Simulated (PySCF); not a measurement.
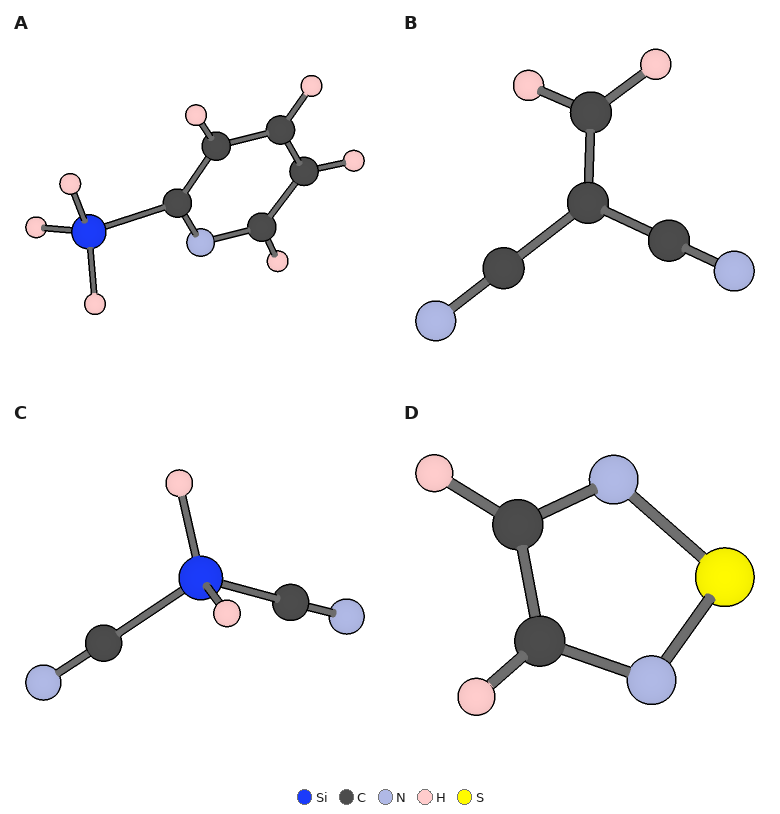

Simulated data, not a measurement (program: PySCF).

Match each picture to its SMILES.
(1) [SiH3]c1ccccn1
(2) N#C[SiH2]C#N
(3) c1cnsn1
(4) C=C(C#N)C#N

Answer. A is (1), B is (4), C is (2), D is (3).

Run times: 4 timed runs behind this (inputs of 7 to 14 atoms) took 10 to 23 s of wall time each, on one thread (processor not recorded).
